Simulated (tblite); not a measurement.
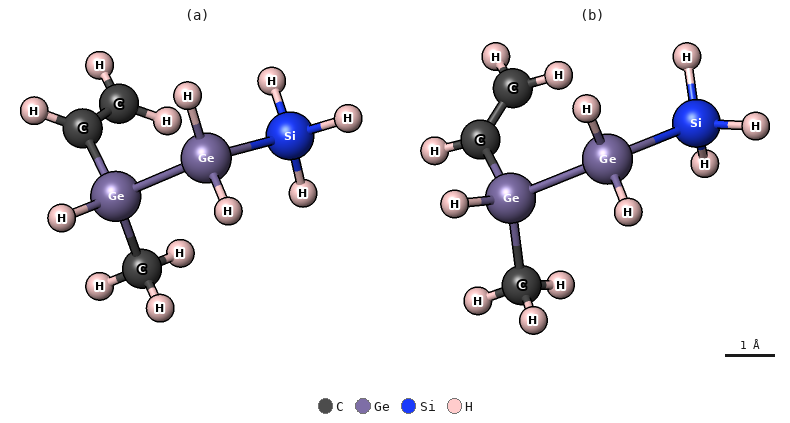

The structure of C$_{3}$H$_{12}$Ge$_{2}$Si before (left) and after (right) a relaxation, at one scale.

Style: ball-and-stick. Shown at a tilt.

All numbers below come from tblite 0.8.0, GFN2-xTB geometry optimisation, gas phase. 

Summarise the run.

An H atom moves most after the best rigid fit: 1.31 Å. By element the largest moves are H 1.31 Å, C 0.53 Å, Si 0.35 Å, Ge 0.29 Å. Among the contacts that change: Ge–H 1.551 → 1.518 Å, C–Ge 1.950 → 1.982 Å, Ge–Ge 2.385 → 2.416 Å, Ge–Si 2.318 → 2.347 Å. Bond angles that change, for instance: Ge–Ge–Si 109.0° → 121.6°, H–Ge–H 110.5° → 99.3°, C–Ge–H 110.0° → 105.9°. Among other motions, groups turn about C–Ge by about 60°. The energy falls by 5.47 kcal/mol in 191 geometry steps.

Run time: the GFN2-xTB geometry optimisation behind this (18 atoms in its input) took 1.2 s (wall time) on one thread of Arm Neoverse V2, with a peak memory of 0.18 GiB. The host was shared with other jobs, which can slow a run.
